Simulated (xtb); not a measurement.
# RuO4 (ruthenium tetroxide) at 3 levels

Aim: a comparison of 3 runs (GFN-FF, GFN1-xTB, GFN2-xTB) of RuO4 (ruthenium tetroxide). 

The calculation is run with xtb 6.7.1.

2 further runs of the same task are left out: 2 set aside as unsound or not needed.

### 1 Starting point

RuO4: 5 atoms, total charge 0, spin state singlet. SMILES: `[O]=[Ru](=[O])(=[O])=[O]`. The shape is that of a PBE0-D4/def2-TZVP optimisation.

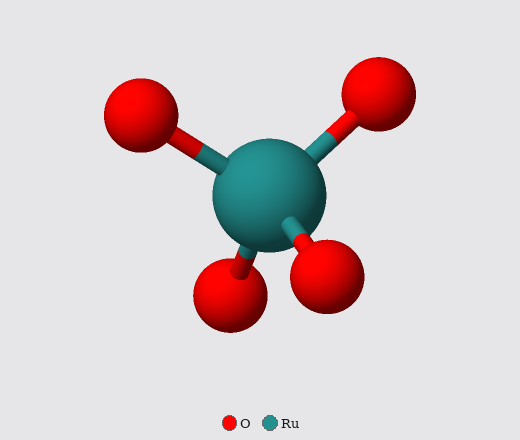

Viewed from a chosen angle; oxygen red, ruthenium teal.

### 2 Energy and gradient at GFN-FF (run 1)

Contents of xcontrol:

```
$chrg 0
$spin 0
$end
```

Contents of coord:

```
$coord
     -1.587180972073     -0.541784479930      2.657710821674  o
      0.000000000000      0.000000000000      0.000000000000  ru
      2.644104793576     -1.698485840814     -0.005858150986  o
     -1.773318995349     -0.813905041876     -2.463635948675  o
      0.716395173846      3.054175362620     -0.188216722013  o
$end
```

The run is started by

```sh
xtb coord --grad --gff --input xcontrol > xtb.out
```

The log of the run:

```text
* xtb version 6.7.1
[...]
         ::                     SUMMARY                     ::
         :::::::::::::::::::::::::::::::::::::::::::::::::::::
         :: total energy              -0.580910877928 Eh    ::
         :: gradient norm              0.033688961005 Eh/a0 ::
         ::.................................................::
         :: bond energy               -0.283106154899 Eh    ::
         :: angle energy               0.000000025371 Eh    ::
         :: torsion energy             0.000000000000 Eh    ::
         :: repulsion energy           0.029261389147 Eh    ::
         :: electrostat energy        -0.324807458036 Eh    ::
         :: dispersion energy         -0.002258679511 Eh    ::
         :: HB energy                  0.000000000000 Eh    ::
         :: XB energy                  0.000000000000 Eh    ::
         :: bonded atm energy          0.000000000000 Eh    ::
         :: external energy            0.000000000000 Eh    ::
         :: add. restraining           0.000000000000 Eh    ::
         :: total charge               0.000000000000 e     ::
[...]
molecular dipole:
                 x           y           z       tot (Debye)
 q only:       -0.000       0.000      -0.000       0.000
           -------------------------------------------------
          | TOTAL ENERGY               -0.580910877928 Eh   |
          | GRADIENT NORM               0.033688961005 Eh/α |
           -------------------------------------------------
########################################################################
[WARNING] Runtime exception occurred
-1- gfnff_setup: Could not read topology file.
########################################################################
[...]
```

Standard error:

```text
normal termination of xtb
```

Run time: 0.03 s. Hardware: 1 thread of Intel Xeon Platinum 8488C (Sapphire Rapids), shared host.

### 3 Energy and gradient at GFN1-xTB (run 2)

Contents of input.inp:

```
$chrg 0
$spin 0
$end
```

Contents of struc.tmol:

```
$coord
     -1.587180972073     -0.541784479930      2.657710821674  o
      0.000000000000      0.000000000000      0.000000000000  ru
      2.644104793576     -1.698485840814     -0.005858150986  o
     -1.773318995349     -0.813905041876     -2.463635948675  o
      0.716395173846      3.054175362620     -0.188216722013  o
$end
```

The run is started by

```sh
xtb struc.tmol --json --gfn 1 -I input.inp --grad > out.txt
```

The log of the run:

```text
* xtb version 6.7.1
[...]
          :  # basis functions                  26          :
[...]
          :  # electrons                        32          :
[...]
          :  Hamiltonian                  GFN1-xTB          :
[...]
          :  net charge                          0          :
          :  unpaired electrons                  0          :
[...]
   *** convergence criteria satisfied after 9 iterations ***
[...]
         ::                     SUMMARY                     ::
         :::::::::::::::::::::::::::::::::::::::::::::::::::::
         :: total energy             -21.937944409425 Eh    ::
         :: gradient norm              0.132344740201 Eh/a0 ::
         :: HOMO-LUMO gap              3.544159428858 eV    ::
         ::.................................................::
         :: SCC energy               -22.021517369856 Eh    ::
         :: -> electrostatic           0.241543020233 Eh    ::
         :: repulsion energy           0.085082279802 Eh    ::
         :: dispersion energy         -0.001509319372 Eh    ::
         :: halogen bond corr.         0.000000000000 Eh    ::
         :: add. restraining           0.000000000000 Eh    ::
         :: total charge              -0.000000000000 e     ::
         :::::::::::::::::::::::::::::::::::::::::::::::::::::
[...]
        16        2.0000           -0.5936274             -16.1534 (HOMO)
        17                         -0.4633819             -12.6093 (LUMO)
[...]
          | TOTAL ENERGY              -21.937944409425 Eh   |
          | GRADIENT NORM               0.132344740201 Eh/α |
          | HOMO-LUMO GAP               3.544159428858 eV   |
           -------------------------------------------------
[...]
```

Standard error:

```text
normal termination of xtb
```

It took 0.039 s on 1 thread of Intel Xeon Platinum 8488C (Sapphire Rapids), shared host.

### 4 Energy and gradient at GFN2-xTB (run 3)

Contents of .CHRG:

```
0
```

Contents of .UHF:

```
0
```

Contents of geom.xyz:

```xyz
5

O     -0.83990    -0.28670     1.40640
Ru     0.00000     0.00000     0.00000
O      1.39920    -0.89880    -0.00310
O     -0.93840    -0.43070    -1.30370
O      0.37910     1.61620    -0.09960
```

The run is started by

```sh
xtb --json --gfn2 --grad -- geom.xyz > geom.out
```

The log of the run:

```text
* xtb version 6.7.1
[...]
          :  # basis functions                  26          :
[...]
          :  # electrons                        32          :
[...]
          :  Hamiltonian                  GFN2-xTB          :
[...]
          :  net charge                          0          :
          :  unpaired electrons                  0          :
[...]
   *** convergence criteria satisfied after 11 iterations ***
[...]
         ::                     SUMMARY                     ::
         :::::::::::::::::::::::::::::::::::::::::::::::::::::
         :: total energy             -19.199771963146 Eh    ::
         :: gradient norm              0.068923482794 Eh/a0 ::
         :: HOMO-LUMO gap              3.167090623708 eV    ::
         ::.................................................::
         :: SCC energy               -19.249734479908 Eh    ::
         :: -> isotropic ES            0.103301031132 Eh    ::
         :: -> anisotropic ES         -0.001070380280 Eh    ::
         :: -> anisotropic XC         -0.000784656027 Eh    ::
         :: -> dispersion             -0.003130692131 Eh    ::
         :: repulsion energy           0.049962516762 Eh    ::
         :: add. restraining           0.000000000000 Eh    ::
         :: total charge               0.000000000000 e     ::
         :::::::::::::::::::::::::::::::::::::::::::::::::::::
[...]
        16        2.0000           -0.5555700             -15.1178 (HOMO)
        17                         -0.4391815             -11.9507 (LUMO)
[...]
          | TOTAL ENERGY              -19.199771963146 Eh   |
          | GRADIENT NORM               0.068923482794 Eh/α |
          | HOMO-LUMO GAP               3.167090623708 eV   |
           -------------------------------------------------
[...]
```

Standard error:

```text
normal termination of xtb
```

Run time: 0.038 s. Hardware: 1 thread of Intel Xeon Platinum 8488C (Sapphire Rapids), shared host.

### 5 All runs side by side

| run | level | energy (Eh) | dipole moment (D) | dispersion energy (kJ/mol) | largest force (eV/Å) | wall time |
| --- | --- | --- | --- | --- | --- | --- |
| 1 | GFN-FF | -0.580911 | 0.00 | -5.93 | 0.866 | 0.03 s |
| 2 | GFN1-xTB | -21.937944 | 0.00 | -3.96 | 3.404 | 0.039 s |
| 3 | GFN2-xTB | -19.199772 | 0.00 | -8.22 | 1.773 | 0.038 s |

### 6 Summary of results

| quantity | value |
| --- | --- |
| run 3: total energy | -19.19977 Eh |
| run 3: dipole moment | 0.00 D |
| run 3: HOMO energy | -15.12 eV |
| run 3: LUMO energy | -11.95 eV |
| run 3: HOMO–LUMO gap | 3.17 eV |
| run 3: dispersion energy | -8.22 kJ/mol |
| run 3: largest force on an atom | 1.773 eV/Å |
| run 3: mean polarisability (D4 model) | 58.0 bohr³ |

What this shows: Force-field and semi-empirical energies have zeros of their own, so their totals don't compare. All runs together took 0.11 s, the longest 0.039 s.
